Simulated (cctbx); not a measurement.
# What bonding does to the structure factors of KCdF₃

KCdF₃, cubic, space group Pm3̄m (No. 221), a = 4.428 Å. Static structure factors of the conventional cell, from a PBE density from GPAW (a 550 eV cutoff and 4 × 4 × 4 k-points), are set against those of free spherical atoms at the same places. The cell and the atoms were relaxed with PBE first. The right panel gives the relative changes of the structure factors for X-rays and for electrons, without the weakest reflections.

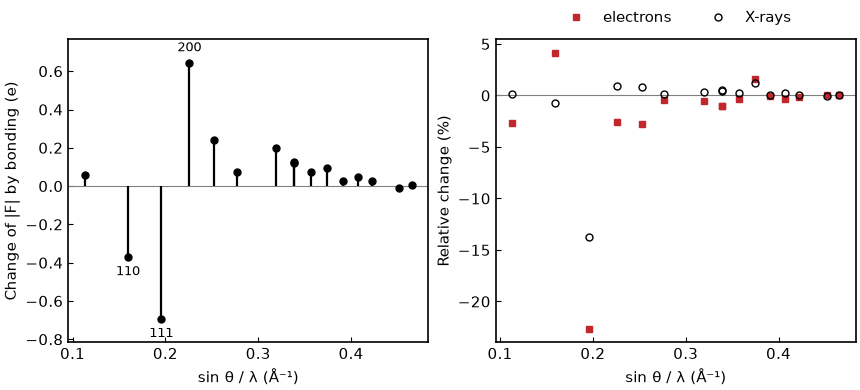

Among the reflections shown the largest change is on 111: |F| goes from 5.07 to 4.38 e, a change of −13.7 %. Past 0.32 Å⁻¹ no reflection shown changes by more than 0.20 e. Bonding rearranges the outer electrons, which are spread out and therefore scatter to small angles alone. Electrons feel the nuclei and the electrons together, and at low angles the two nearly cancel, so the same change of density weighs more: for electrons the structure factor of 111 changes by −22.6 %, for X-rays by −13.7 %.

| reflection | d (Å) | free atoms (e) | crystal (e) | change (e) |
| --- | --- | --- | --- | --- |
| 100 | 4.428 | 35.84 | 35.90 | 0.057 |
| 110 | 3.131 | 48.94 | 48.56 | −0.372 |
| 111 | 2.556 | 5.07 | 4.38 | −0.695 |
| 200 | 2.214 | 68.96 | 69.61 | 0.645 |
| 210 | 1.980 | 29.36 | 29.61 | 0.243 |
| 211 | 1.808 | 40.64 | 40.71 | 0.074 |
| 220 | 1.565 | 57.00 | 57.20 | 0.197 |
| 221 | 1.476 | 25.58 | 25.70 | 0.120 |

The run says nothing on whether this crystal structure is the stable one.

Values given without a source come from calculations.

Wall times in the study that this comes from, which may hold more runs than are used here (KCdF3), on shared hosts:

| program | run | level | atoms | k-mesh | cutoff | hardware | wall time |
| --- | --- | --- | --- | --- | --- | --- | --- |
| GPAW | SCF and density | PBE | 5 | 4×4×4 | 550 eV | 4 MPI ranks of Arm Neoverse V2 | 6 s |
| cctbx | structure factors | – | – | – | – | 1 thread of Arm Neoverse V2 | 0.23 s |

Each time is that of one step. Some steps read the files of earlier runs, which need not all be listed here.
